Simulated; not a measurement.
# The potential step between two gates: blue phosphorene 3 layers, AB

Two oppositely charged gates put a neutral stack in a displacement field D. The voltage between them is D/ε₀ times an electrical distance, shorter than the real one because the stack screens.

Set-up. Plane waves with PAW datasets (the program's set soft_2), PBE-D3(BJ); isolated slab, charged sheets 5 Å from the outer atoms behind model barriers, atoms held. Voltages count from the uncharged case.

```
  run  D/ε₀ (V/nm)  step in an electron's potential, upper less lower gate (eV)
run 1       −1.810                                                       −1.731
run 2        0.000                                                        0.000
run 3        0.905                                                        0.866
run 4        1.810                                                        1.731
run 5        2.714                                                        2.595
run 6        3.619                                                            ?
```

**Question.** What value belongs in the row marked “?”, and how far can the other rows tell?

A least-squares line through the 5 rows shown has slope 0.9563 and intercept 0.0000; no row lies more than 0.001 eV off it. The size of the slope, 0.956 nm, is the electrical distance; the sheets are 2.090 nm apart, and screening reaches beyond the outer atoms. At 3.619 it gives 0.9563 × 3.619 + 0.0000 = 3.461 eV, beyond the rows fitted. Rounding and scatter of the rows alone allow about ±0.001 eV there.

The run itself gives 3.457 eV: a miss of −0.004 eV, or 0.1 % of the value. Screening stays linear to within 1 % over this range.

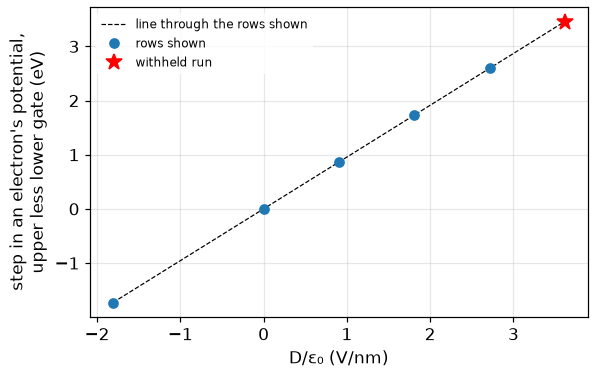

The fit and the withheld run.

**Limits.** The gates are model sheets, not atoms.

Wall times in the study that this comes from, which may hold more runs than are used here (PBE-D3(BJ), P, 6 atoms, cutoff 420 eV), all on 4 threads of Arm Neoverse V1, shared host:

| run | k-mesh | runs | wall time |
| --- | --- | --- | --- |
| cell relaxation | 12×12×1 | 1 | 40 s |
| SCF, bands and DOS | 54×54×1 | 3 | 2.1 to 2.4 min each |
| SCF and bands | 54×54×1 | 3 | 2.1 to 2.3 min each |

[Logs are printed without paths, hosts, clocks, repeated set-up lines and the standing remarks that a program may print on its own settings, such as how far it seeks lower states.]
